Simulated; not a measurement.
# Neighbours in PtSe₂, shell by shell

PtSe₂, cubic, space group Fm3̄m (No. 225), a = 6.198 Å. This is the relaxed structure, by PBEsol.

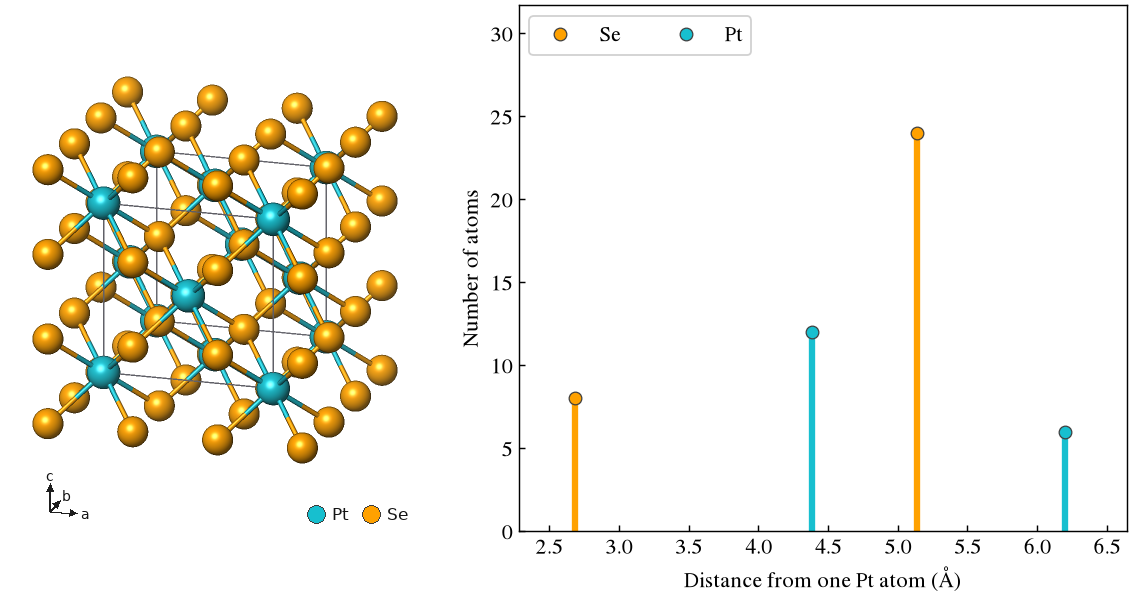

Counting outward from one Pt, the atoms come in shells: 8 Se at 2.68 Å, 12 Pt at 4.38 Å, 24 Se at 5.14 Å and 6 Pt at 6.20 Å. A pair distribution function has its peaks at these distances, each broadened by the atoms' motion. The nearest other Pt atoms lie 4.38 Å away, 1.63 times as far as the first shell.

| distance (Å) | element | atoms |
| --- | --- | --- |
| 2.684 | Se | 8 |
| 4.383 | Pt | 12 |
| 5.139 | Se | 24 |
| 6.198 | Pt | 6 |

The structure was constructed for the calculation and doesn't come from an experiment.

Cost of the run (cell relaxation, PBEsol, PtSe2, 3 atoms, k-mesh 12×12×12, cutoff 420 eV): 7.8 s of wall time on 4 threads of Arm Neoverse V1, shared host.
